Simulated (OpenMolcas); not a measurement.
## Run report: C$_{3}$H$_{6}$F$_{2}$, single-point calculation (part 1 of 2)

- system: C$_{3}$H$_{6}$F$_{2}$, multiplicity 3
- method: CASPT2/ANO-XS-VDZ, DKH2 (OpenMolcas 26.06)

The geometry is that of the parent species in another charge or spin state. The geometry comes from this level: PBE0-D4/def2-TZVP.

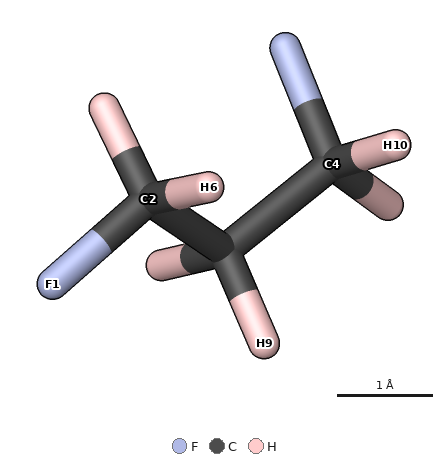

*The structure (stick view, seen at a tilt; atoms are numbered from 1 in the order of the input).*

**Summary**

```json
{"quantity": "outcome", "value": "converged"}
{"quantity": "total energy", "value": "−316.174989 hartree"}
{"quantity": "CASSCF energy", "value": "−315.691741 hartree"}
{"quantity": "basis functions", "value": "57"}
{"quantity": "hardware", "value": "1 thread of Arm Neoverse V1, 24 GiB of memory available, shared host"}
{"quantity": "wall time", "value": "5.4 s"}
{"quantity": "peak memory", "value": "0.39 GiB"}
```

**Input file**
```
&GATEWAY
 Coord
 11
 angstrom
 F       -1.964400       1.432700      -0.107100
 C       -0.715300       1.000700       0.300600
 C       -0.375000      -0.298800      -0.387800
 C        0.967500      -0.838200       0.034700
 F        1.975600       0.040200      -0.331200
 H       -0.744500       0.875300       1.388600
 H        0.008000       1.781800       0.054100
 H       -0.388200      -0.154300      -1.471600
 H       -1.138100      -1.046200      -0.147100
 H        1.026200      -0.968100       1.120800
 H        1.173400      -1.798000      -0.445900
 Basis=ANO-XS-VDZ
 Group=NoSym

&SEWARD
 Relativistic=R02E00

&RASSCF
 FileOrb=$CurrDir/step2.RasOrb
 Spin=3
 Nactel=4 0 0
 Inactive=19
 Ras2=4
 OrbListing=Nothing

&CASPT2
 Imaginary=0.2
```

Run as:
```bash
export MOLCAS_MEM=1860
pymolcas step4.input > step4.log
```

**Log**
```
--- Start Module: gateway ---

                                              &GATEWAY

                       available to each process: 1.9 GB of memory, 1 thread

++    Symmetry information:
      ---------------------

                    Character Table for C1

                             E
                    a        1  x, y, xy, Rz, z, xz, Ry, yz, Rx, I
--

++    Basis set information:
      ----------------------

      Basis set label: F.ANO-XS...3S2P.

      Electronic valence basis set:
      ------------------
      Associated Effective Charge   9.000000 au
      Associated Actual Charge      9.000000 au
      Nuclear Model: Finite nucleus - Gaussian distribution
        Gaussian exponent, Xi/bohr**(-2):  5.35469E+08

      Shell  nPrim  nBasis  Cartesian Spherical Contaminant
         s       8       3        X
         p       4       2        X

      Basis set label: C.ANO-XS...3S2P.

      Electronic valence basis set:
      ------------------
      Associated Effective Charge   6.000000 au
      Associated Actual Charge      6.000000 au
      Nuclear Model: Finite nucleus - Gaussian distribution
        Gaussian exponent, Xi/bohr**(-2):  6.80775E+08

      Shell  nPrim  nBasis  Cartesian Spherical Contaminant
         s       8       3        X
         p       4       2        X

      Basis set label: F.ANO-XS...3S2P.

      Electronic valence basis set:
      ------------------
      Associated Effective Charge   9.000000 au
      Associated Actual Charge      9.000000 au
      Nuclear Model: Finite nucleus - Gaussian distribution
        Gaussian exponent, Xi/bohr**(-2):  5.35469E+08

      Shell  nPrim  nBasis  Cartesian Spherical Contaminant
         s       8       3        X
         p       4       2        X

      Basis set label: H.ANO-XS...2S.

      Electronic valence basis set:
      ------------------
      Associated Effective Charge   1.000000 au
      Associated Actual Charge      1.000000 au
      Nuclear Model: Finite nucleus - Gaussian distribution
        Gaussian exponent, Xi/bohr**(-2):  2.12482E+09

      Shell  nPrim  nBasis  Cartesian Spherical Contaminant
         s       4       2        X
--

++    Molecular structure info:
      -------------------------

                    ************************************************
                    **** Cartesian Coordinates / bohr, angstrom ****
                    ************************************************

     Center  Label                x              y              z                     x              y              z
        1      F1              -3.712178       2.707411      -0.202390             -1.964400       1.432700      -0.107100
        2      C2              -1.351721       1.891049       0.568052             -0.715300       1.000700       0.300600
        3      C3              -0.708647      -0.564650      -0.732836             -0.375000      -0.298800      -0.387800
        4      C4               1.828310      -1.583968       0.065573              0.967500      -0.838200       0.034700
        5      F5               3.733343       0.075967      -0.625877              1.975600       0.040200      -0.331200
        6      H6              -1.406901       1.654077       2.624074             -0.744500       0.875300       1.388600
        7      H7               0.015118       3.367114       0.102234              0.008000       1.781800       0.054100
        8      H8              -0.733592      -0.291585      -2.780921             -0.388200      -0.154300      -1.471600
        9      H9              -2.150697      -1.977031      -0.277979             -1.138100      -1.046200      -0.147100
       10      H10              1.939237      -1.829444       2.118005              1.026200      -0.968100       1.120800
       11      H11              2.217405      -3.397728      -0.842629              1.173400      -1.798000      -0.445900

                    ***************************************
                    *    InterNuclear Distances / bohr    *
                    ***************************************

               1 F1            2 C2            3 C3            4 C4            5 F5            6 H6
    1 F1       0.000000
    2 C2       2.613768        0.000000
    3 C3       4.473137        2.852422        0.000000
    4 C4       7.013184        4.737175        2.848266        0.000000
    5 F5       7.908200        5.529726        4.489221        2.619664        0.000000
    6 H6       3.796407        2.070369        4.084012        5.243802        6.282891        0.000000
    7 H7       3.797465        2.064946        4.084109        5.272782        5.018664        3.363972
    8 H8       4.951240        4.044946        2.066359        4.041797        4.973209        5.783849
    9 H9       4.938414        4.039329        2.069112        4.013107        6.241616        4.707451
   10 H10      7.609584        5.203348        4.091245        2.070033        3.791873        4.856713
   11 H11      8.534786        6.534511        4.074330        2.065417        3.796262        7.118592

               7 H7            8 H8            9 H9           10 H10          11 H11
    7 H7       0.000000
    8 H8       4.717968        0.000000
    9 H9       5.778859        3.333712        0.000000
   10 H10      5.896591        5.788653        4.742371        0.000000
   11 H11      7.176762        4.702497        4.627907        3.361881        0.000000

                    *******************************************
                    *    InterNuclear Distances / angstrom    *
                    *******************************************

               1 F1            2 C2            3 C3            4 C4            5 F5            6 H6
    1 F1       0.000000
    2 C2       1.383146        0.000000
    3 C3       2.367082        1.509437        0.000000
    4 C4       3.711217        2.506805        1.507237        0.000000
    5 F5       4.184839        2.926205        2.375594        1.386267        0.000000
    6 H6       2.008972        1.095592        2.161166        2.774900        3.324763        0.000000
    7 H7       2.009532        1.092722        2.161217        2.790236        2.655763        1.780137
    8 H8       2.620083        2.140493        1.093470        2.138827        2.631709        3.060681
    9 H9       2.613296        2.137521        1.094927        2.123645        3.302921        2.491076
   10 H10      4.026819        2.753493        2.164994        1.095414        2.006573        2.570062
   11 H11      4.516414        3.457914        2.156042        1.092972        2.008895        3.766997

               7 H7            8 H8            9 H9           10 H10          11 H11
    7 H7       0.000000
    8 H8       2.496641        0.000000
    9 H9       3.058040        1.764125        0.000000
   10 H10      3.120341        3.063223        2.509555        0.000000
   11 H11      3.797779        2.488454        2.448983        1.779031        0.000000

                    **************************************
                    *    Valence Bond Angles / degree    *
                    **************************************
                          Atom centers                 Phi
                      1 F1       2 C2       3 C3       109.76
                      1 F1       2 C2       6 H6       107.72
                      1 F1       2 C2       7 H7       107.94
                      3 C3       2 C2       6 H6       111.12
                      3 C3       2 C2       7 H7       111.30
                      6 H6       2 C2       7 H7       108.87
                      2 C2       3 C3       4 C4       112.40
                      2 C2       3 C3       8 H8       109.61
                      2 C2       3 C3       9 H9       109.29
                      4 C4       3 C3       8 H8       109.63
                      4 C4       3 C3       9 H9       108.35
                      8 H8       3 C3       9 H9       107.44
                      3 C3       4 C4       5 F5       110.30
                      3 C3       4 C4      10 H10      111.60
                      3 C3       4 C4      11 H11      111.03
                      5 F5       4 C4      10 H10      107.33
                      5 F5       4 C4      11 H11      107.66
                     10 H10      4 C4      11 H11      108.77

           ***************************************************************
           *              Valence Dihedral Angles / degree               *
           ***************************************************************
                    Atom centers                       Phi1     Phi2     Theta
           1 F1       2 C2       3 C3       4 C4        109.76   112.40  -178.92
           1 F1       2 C2       3 C3       8 H8        109.76   109.61    58.91
           1 F1       2 C2       3 C3       9 H9        109.76   109.29   -58.58
           6 H6       2 C2       3 C3       8 H8        111.12   109.61   177.96
           6 H6       2 C2       3 C3       9 H9        111.12   109.29    60.46
           7 H7       2 C2       3 C3       8 H8        111.30   109.61   -60.52
           7 H7       2 C2       3 C3       9 H9        111.30   109.29  -178.01
           4 C4       3 C3       2 C2       6 H6        112.40   111.12   -59.87
           4 C4       3 C3       2 C2       7 H7        112.40   111.30    61.65
           2 C2       3 C3       4 C4       5 F5        112.40   110.30   -63.02
           2 C2       3 C3       4 C4      10 H10       112.40   111.60    56.19
           2 C2       3 C3       4 C4      11 H11       112.40   111.03   177.72
           8 H8       3 C3       4 C4      10 H10       109.63   111.60   178.35
           8 H8       3 C3       4 C4      11 H11       109.63   111.03   -60.12
           9 H9       3 C3       4 C4      10 H10       108.35   111.60   -64.68
           9 H9       3 C3       4 C4      11 H11       108.35   111.03    56.85
           5 F5       4 C4       3 C3       8 H8        110.30   109.63    59.14
           5 F5       4 C4       3 C3       9 H9        110.30   108.35   176.11
--

            Nuclear Potential Energy            184.50352887 au

--- Stop Module: gateway /rc=_RC_ALL_IS_WELL_ ---

--- Start Module: seward ---

                                              &SEWARD

                       available to each process: 1.9 GB of memory, 1 thread

               SEWARD will generate:
                  Multipole Moment integrals up to order  2
                  Kinetic Energy integrals
                  Nuclear Attraction integrals (finite nuclei - Gaussian type)
                  One-Electron Hamiltonian integrals
                  Velocity integrals
                  Relativistic Douglas-Kroll-Hess integrals:
                    - Parametrization         : EXP
                    - DKH order of Hamiltonian: 2
                    - DKH order of Properties : 0
                         - multipole moment operators
                         - electric potential operators
                         - contact operators
                  Orbital angular momentum around ( -0.0313   0.5909  -0.1996 )
                  Velocity quadrupole around ( -0.0313   0.5909  -0.1996 )
                  Two-Electron Repulsion integrals

                   Integrals are discarded if absolute value <: 1.00E-14
                   Integral cutoff threshold is set to       <: 1.00E-16

            Nuclear Potential Energy            184.50352887 au

      Basis set specifications :
      Symmetry species         a
      Basis functions           57

--- Stop Module: seward /rc=_RC_ALL_IS_WELL_ ---
--- Module seward spent 1 second ---

--- Start Module: rasscf ---

                                              &RASSCF

                       available to each process: 1.9 GB of memory, 1 thread

      Header of the ONEINT file:
      --------------------------

      OrdInt status: non-squared

      Cartesian coordinates in angstrom:
      -----------------------------------------------------
      No.  Label        X            Y            Z
      -----------------------------------------------------
       1   F1        -1.96440000   1.43270000  -0.10710000
       2   C2        -0.71530000   1.00070000   0.30060000
       3   C3        -0.37500000  -0.29880000  -0.38780000
       4   C4         0.96750000  -0.83820000   0.03470000
       5   F5         1.97560000   0.04020000  -0.33120000
       6   H6        -0.74450000   0.87530000   1.38860000
       7   H7         0.00800000   1.78180000   0.05410000
       8   H8        -0.38820000  -0.15430000  -1.47160000
       9   H9        -1.13810000  -1.04620000  -0.14710000
      10   H10        1.02620000  -0.96810000   1.12080000
      11   H11        1.17340000  -1.79800000  -0.44590000
      -----------------------------------------------------
      Nuclear repulsion energy =  184.50352887

++    Wave function specifications:
      -----------------------------

      Number of closed shell electrons          38
      Number of electrons in active shells       4
      Max number of holes in RAS1 space          0
      Max nr of electrons in RAS3 space          0
      Number of inactive orbitals               19
      Number of active orbitals                  4
      Number of secondary orbitals              34
      Spin quantum number                      1.0
      State symmetry                             1
--

++    Orbital specifications:
      -----------------------

      Symmetry species                           1
                                                 a
      Frozen orbitals                            0
      Inactive orbitals                         19
      Active orbitals                            4
      RAS1 orbitals                              0
      RAS2 orbitals                              4
      RAS3 orbitals                              0
      Secondary orbitals                        34
      Deleted orbitals                           0
      Number of basis functions                 57
--

++    CI expansion specifications:
      ----------------------------

      Number of CSFs                            15
      Number of determinants                    16
      Number of root(s) required                 1
      Root chosen for geometry opt.              1
      CI root used                               1

      highest root included in the CI            1
      max. size of the explicit Hamiltonian     15
--

++    Optimization specifications:
      ----------------------------

      RASSCF algorithm: Conventional
      Maximum number of macro iterations       200
      Maximum number of SX iterations          100
      Threshold for RASSCF energy            1.000E-08
      Threshold for max MO rotation          1.000E-01
      Threshold for max BLB element          1.000E-04
      Level shift parameter                  5.000E-01
      Make Quasi-Newton update
--

      The MO-coefficients are taken from the file:
      step2.RasOrb
      Title: RASSCF average (pseudo-natural) orbitals

      Total molecular charge    0.00
```
